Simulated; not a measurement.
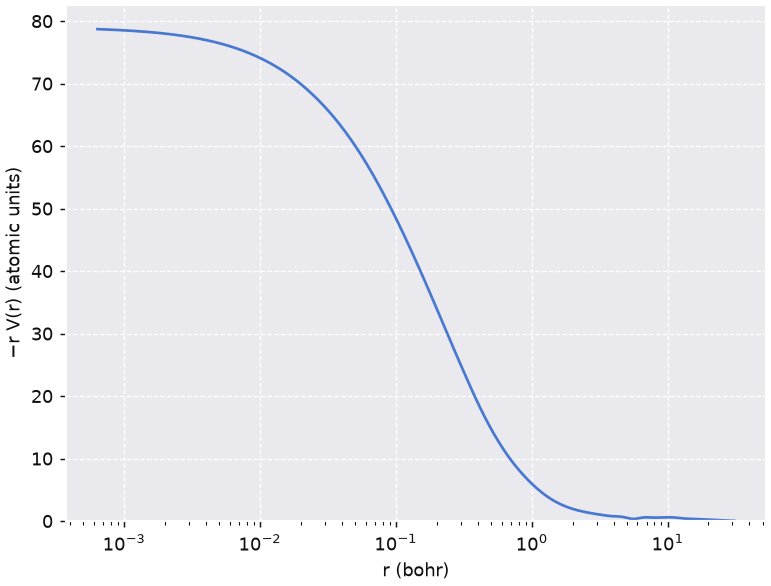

System: atomic gold (Au), configuration [Xe] 4f14 5d10 6s0.5 7s0.5. Method: scalar-relativistic Kohn-Sham, PBEsol, spin-unpolarised, spherical densities, finite nucleus; computed with the in-house radial solver.

The plot shows the screened charge −r V(r) of the Kohn-Sham potential.

**Describe it and give its main numbers.**

Close to the nucleus it reaches 78.7, near the nuclear charge 79; inside the finite nucleus, left of the plot, it would fall to zero. It falls through 39.5, midway between the nuclear and the ionic charge, at r = 0.16 bohr, and stands at 0.04 at the end of the plot (r = 31 bohr); the net charge is 0. The exact potential would level off one unit above the net charge.

Run time: the run behind this took 0.28 s (wall time) on one thread (processor not recorded).
